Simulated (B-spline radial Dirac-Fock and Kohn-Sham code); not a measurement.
The ion Pu⁴⁺, configuration [Rn] 5f4. The calculation used Dirac–Fock ΔSCF energies in intermediate coupling of the two holes, Coulomb rates, valence shells as spectators (a B-spline radial code).

A figure with this caption is to be made: «The Auger multiplet of an M4 hole with both final holes in N67, broadened by 0.30 eV full width. Kinetic energies count from the vacuum level; very weak lines are left out. Lines are named by their largest jj component, which in light atoms can differ from the customary names.» What will it show?

The strongest line is M4-N6N7 J=6 at 3.0110 keV (51 % of the multiplet), followed by M4-N6N6 J=4 at 3.0068 keV (20 %), M4-N6N7 J=5 at 3.0201 keV (11 %), M4-N6N7 J=4 at 3.0183 keV (7.4 %). The lines shown span 2.989 keV to 3.020 keV.

The result:

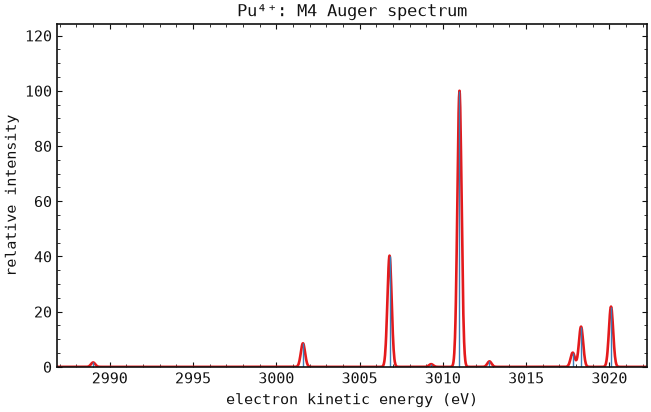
